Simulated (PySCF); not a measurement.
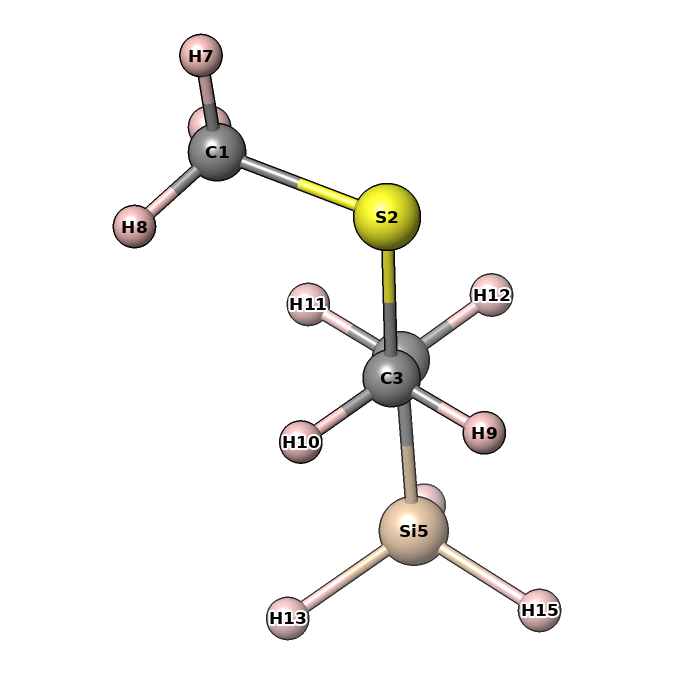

C4 lies behind C3. The molecule seen nearly along the C3–C4 bond, C3 in front. Depth is shown by fading: the farther an atom, the more it takes the colour of the background. The geometry was computed by an optimisation with PBE0-D3(BJ)/def2-SVP. No frequency run is at hand to confirm it as a minimum.

### What is the torsion angle S2–C3–C4–Si5? The sign is positive where the front bond must turn clockwise to cover the back bond.

177°, antiperiplanar (anti). The bonds about C3–C4 are staggered.

Run time: the PBE0-D3(BJ)/def2-SVP geometry optimisation behind this (15 atoms in its input) took 22 s (wall time) on one thread of Arm Neoverse V2, with a peak memory of 0.49 GiB. The host was shared with other jobs.
